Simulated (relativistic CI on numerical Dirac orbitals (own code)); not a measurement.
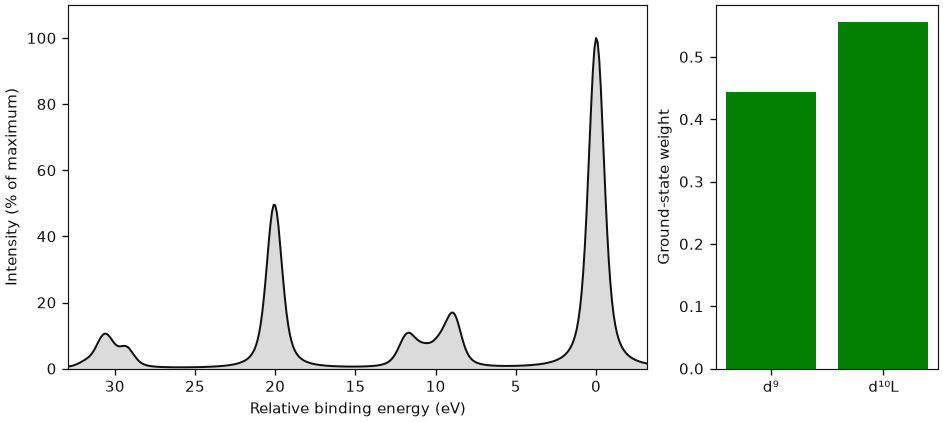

2p photoemission of nominal Cu²⁺ (d⁹) with Δ = −0.1, U_dd = 7, U_pd = 8.8, 10Dq = 0.75 (ligand 1.4), V(eg) = 2.15, V(t2g) = −0.96 eV, final-state hopping scaled by 0.9. Charge-transfer multiplet model of a cubic metal–ligand cluster, up to 1 ligand hole (L), atomic integrals computed for Dirac–Coulomb–Breit ions and scaled by 0.8, 20 K, Voigt broadening (Lorentzian 0.6 eV, Gaussian 0.8 eV). Energies are counted from the highest peak in the lower part of the range.

**What does the figure show?**

The main maxima lie at 0.0 eV (100), 9.0 eV (17), 11.7 eV (11), 20.1 eV (50) and 30.6 eV (11), heights in % of the largest. The features below about 15 eV belong to the 2p₃/₂ hole, those above mostly to the 2p₁/₂ hole. The ground state is 44 % d⁹ and 56 % d¹⁰L, with 9.56 d electrons and S = 0.50.
